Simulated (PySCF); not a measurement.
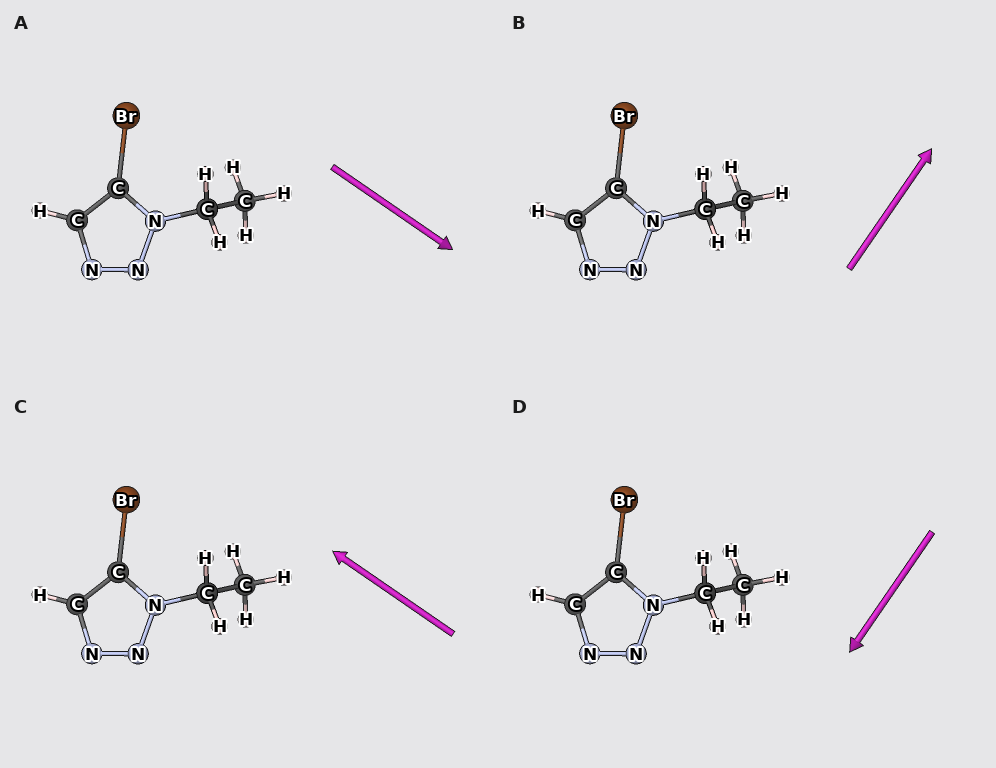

The same molecule four times, each with an arrow. The geometry was computed by an optimisation with GFN2-xTB. No frequency run is at hand to confirm it as a minimum. Method: CAM-B3LYP/def2-SVPD, gas phase (PySCF 2.14.0).

### Which arrow points along the dipole moment, from the negative to the positive end?

B. The dipole moment is 3.86 D.

The geometry is semi-empirical. Around Br such bond lengths and angles can be off by a tenth of an ångström or more and by several degrees, and values that hang on the shape move with them.

The TDDFT CAM-B3LYP/def2-SVPD run behind this (14 atoms in its input) took 77 s of wall time on one thread of Arm Neoverse V1, with a peak memory of 1.1 GiB. The host was shared with other jobs.
